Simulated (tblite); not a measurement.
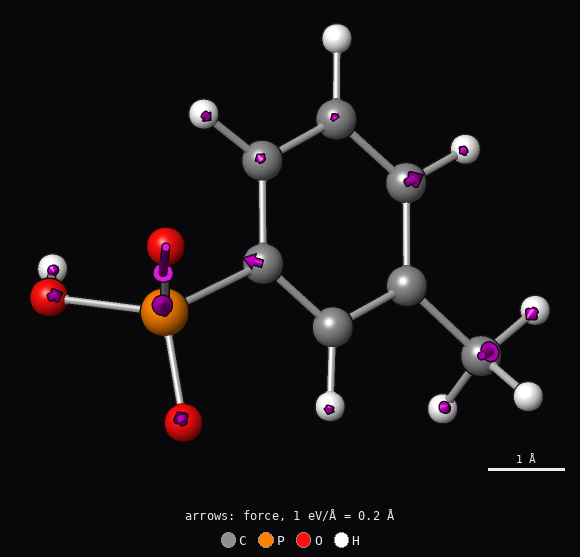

Starting geometry of C$_{7}$H$_{8}$O$_{3}$P (charge −1) with the computed forces as purple arrows. Style: ball-and-stick. Shown at a tilt.

The calculation used GFN2-xTB geometry optimisation, gas phase (tblite 0.8.0). 

> What follows when this structure is relaxed?

It isn't relaxed: the largest force vector, on the P atom, is 6.55 eV/Å. The final displacements have little in common with the starting forces (cosine between the two patterns 0.24). Over 78 geometry steps the energy falls by 1.309 eV. The largest move after the best rigid fit is that of an H atom, 0.86 Å. Largest moves by element: H 0.86 Å, O 0.38 Å, C 0.08 Å, P 0.08 Å. Some distances before and after: O–P 1.683 → 1.483 Å, C–H 1.139 → 1.089 Å, C–P 1.805 → 1.848 Å, O–P 1.704 → 1.675 Å. Bond angles that change, for instance: C–P–O 110.2° → 98.7°, P–O–H 113.6° → 102.1°, O–P–O 111.3° → 121.8°. Among other motions, torsion angles change about O–P by about 90°.

The GFN2-xTB geometry optimisation behind this (19 atoms in its input) needed 0.76 s of wall time on one thread of Arm Neoverse V1, with a peak memory of 0.18 GiB. The host was shared with other jobs, which can slow a run.
